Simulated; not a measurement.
ClGaHO···H₂ (doublet)

Input file:

```
crystal:
  periodic: [false, false, false]
  atoms:
    - { symbol: Ga, position_ang: [0.0, 0.0, 0.0] }
    - { symbol: H, position_ang: [0.0, 0.0, 1.82] }
    - { symbol: O, position_ang: [1.5501, 0.0, -0.895] }
    - { symbol: H, position_ang: [1.85, -0.9519, -1.0499] }
    - { symbol: Cl, position_ang: [-1.9398, 0.0, -1.12] }
    - { symbol: H, position_ang: [0.0, 0.0, 2.78] }
magnetization:
  spin_polarized: true
  initial_magnetization: 1
basis:
  gaussian: { orbitals: def2-SVP }
hamiltonian:
  xc: pbe
relax:
  f_tol: 0.15
  max_steps: 25
  restrain:
    - { distance: [1, 5], at: 0.66, k: 30.0 }
    - { distance: [0, 1], at: 2.77, k: 30.0 }
output:
  orbitals: {}
```

Run with:

```sh
dft run input.yaml --threads 2 --pin off --max-ram 3072MiB --backend cpu --events-out ev --progress --plain --runs-dir out
```

The fields are those of the run's last geometry, not of the input's.

Not at a stationary point (largest force 1.9 eV/Å).

All numbers below come from UKS PBE/def2-SVP.

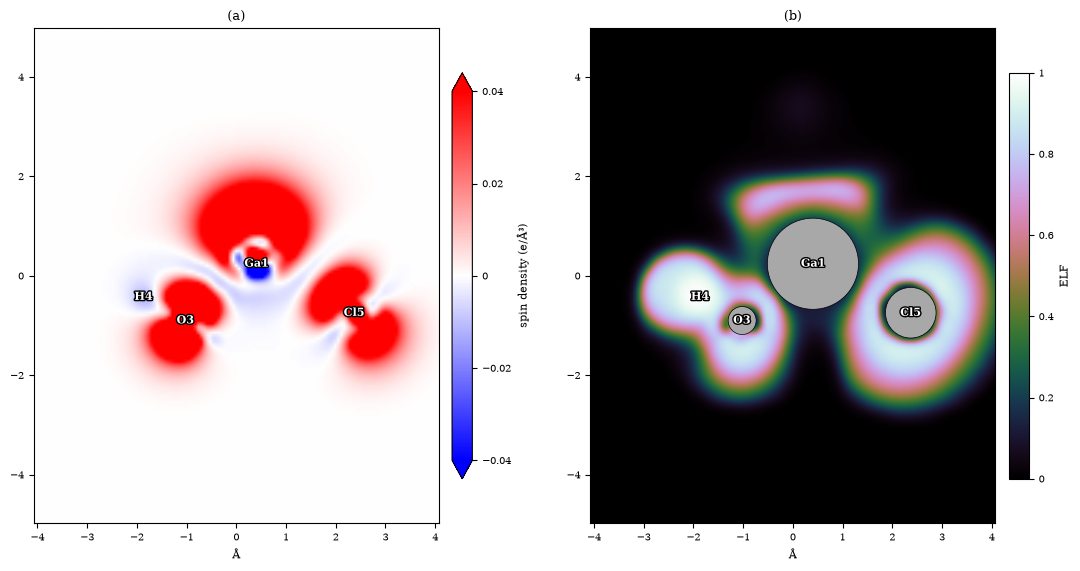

Figure 1. (a) spin density; (b) ELF on the plane of atoms O3, Ga1 and Cl5. Grey discs cover the atomic cores in the ELF map.

Read the bonding off the picture.

Answer.
- The plane passes through Ga, O, H and Cl nuclei.
- Ga–O (1.82 Å): the ELF peaks at about 0.85 in the valence shell of O, 0.6 Å from its nucleus, and is about 0.25 at the midpoint.
- Ga–Cl (2.20 Å): the ELF peaks at about 0.80 in the valence shell of Cl, 0.8 Å from its nucleus, and is about 0.50 at the midpoint.
- O–H (0.98 Å): the ELF climbs to about 1 towards the hydrogen, as it does in any bond to H; an ordinary covalent bond to hydrogen.
- The ELF also peaks beside Cl5 and O3, away from the bonds: non-bonding electrons, paired or unpaired.
- The unpaired spin (1 electron) lies mostly on Ga1 (about 0.6), O3 (about 0.2) and Cl5 (about 0.2), in electrons by Hirshfeld's partition.

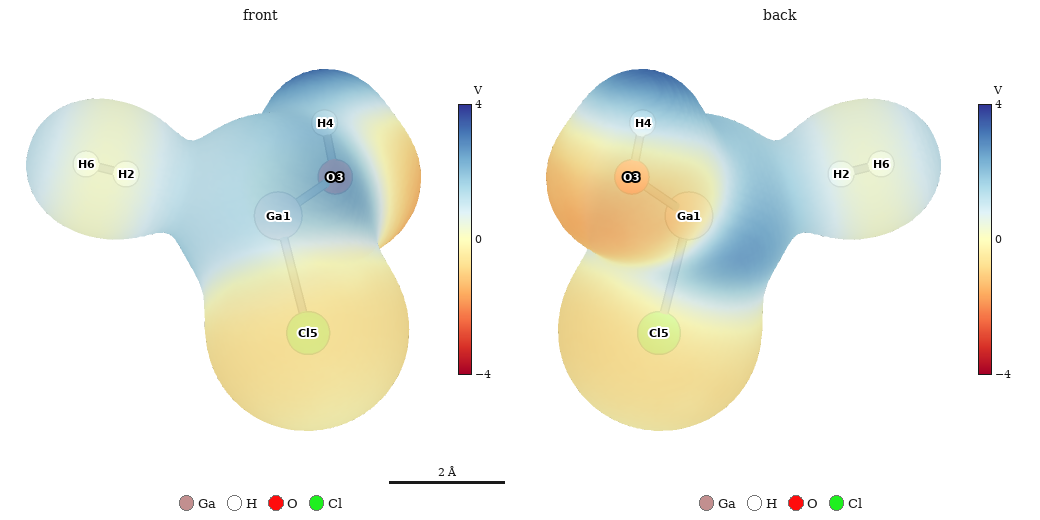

Figure 2. The molecular electrostatic potential painted on the density surface at 0.004 e/bohr³, seen from the front and from behind; the colour scale runs from red (negative) to blue (positive).

Which sites attract a positive test charge, and which a negative one?

Answer. A positive charge is drawn to the negative regions and a negative charge to the positive ones. The most negative region (about −1.5 V) lies over O3, the most positive (about +3.2 V) over H4. O3 is a likely acceptor of a hydrogen bond.

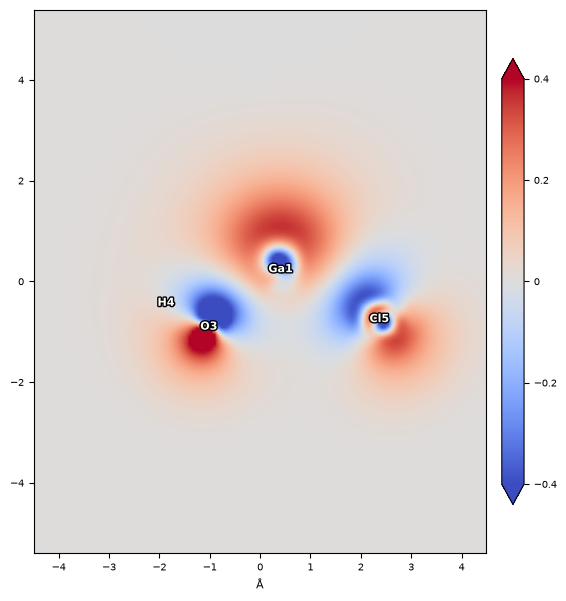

Figure 3. The LUMO (β) on the plane of atoms O3, Ga1 and Cl5 (values in Å⁻³ᐟ²; the overall sign is arbitrary).

What is the character of this orbital?

Answer. It lies mainly on Ga1 (about 55 %), O3 (about 20 %) and Cl5 (about 20 %). Its energy is −4.53 eV.

Time and hardware: the PBE/def2-SVP relaxation behind this (6 atoms in its input) took 17 s of wall time on 2 threads of Arm Neoverse V2, with a peak memory of 0.16 GiB. The host was shared, so the time is rough. The program was a development build.
